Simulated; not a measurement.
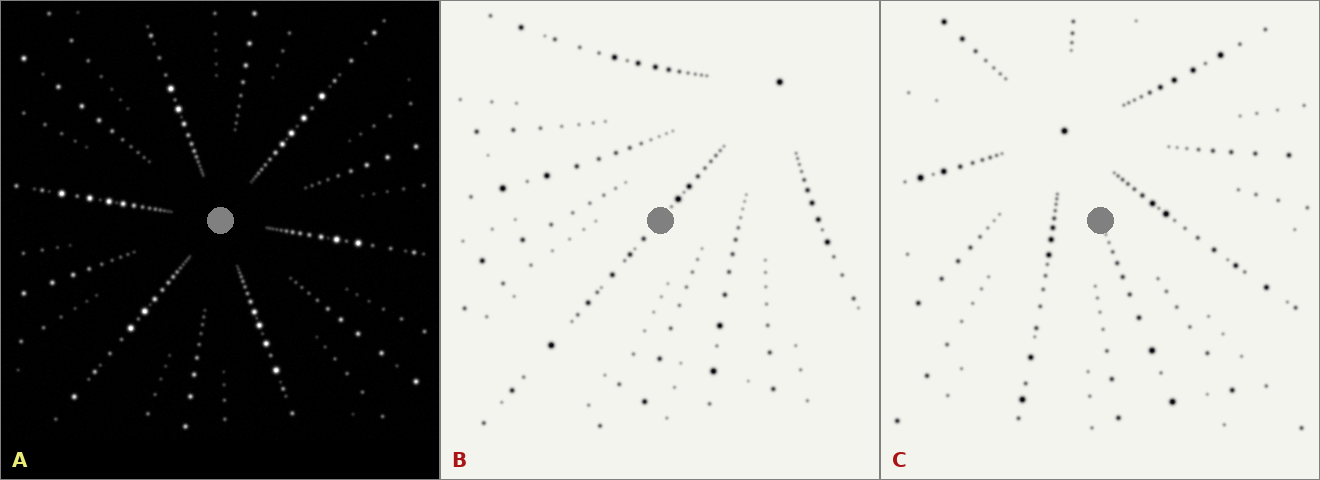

Simulated back-reflection Laue patterns (white X-rays, 0.45 to 2.2 Å, flat plate covering ±45° about the beam, kinematic intensities, seen from the source). Crystal: ThS2, space group R-3m (No. 166), a = 4.206 Å, c = 20.178 Å (hexagonal axes). Structure: the geometry relaxed at fixed volume with DFT PBEsol, scalar-relativistic, plane waves, PAW; the starting structure was generated, so it need not be a known form of this composition.

Q: The directions [001], [101], [211] point towards the source, in some order. Which is which?

A: A: [001], symmetry 3m (a threefold axis with three mirror lines). B: [211], symmetry m (one mirror line). C: [101], symmetry 1 (no symmetry). The Laue class is -3m.

Timing: the PBEsol fixed-volume relaxation behind this (3 atoms in its input) took 6 s of wall time on 4 threads (processor not recorded). The program was a development build.
